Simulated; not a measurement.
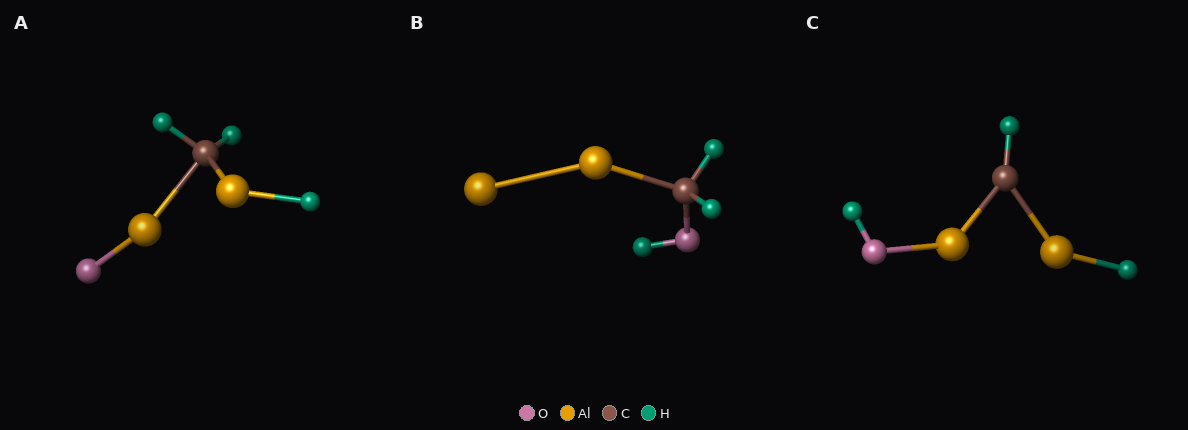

3 stationary structures of one formula. State: charge −1, singlet. Geometries: PBE-D4/def2-SVPD. Electronic energies: PBE-D4/def2-SVPD, without zero-point energy. No frequency run is at hand to confirm each as a minimum. Each is one conformer, not always the lowest.

Question: Which is lowest in energy, and by how much?

Answer: C is lowest (Cs); A lies 0.191 eV above it (C1), B lies 2.219 eV above it.

Timing: 3 timed runs behind this (inputs of 7 atoms) took 20 to 41 s of wall time each, on 2 threads of Arm Neoverse V2. The hosts were shared, so the times are rough. The program was a development build.
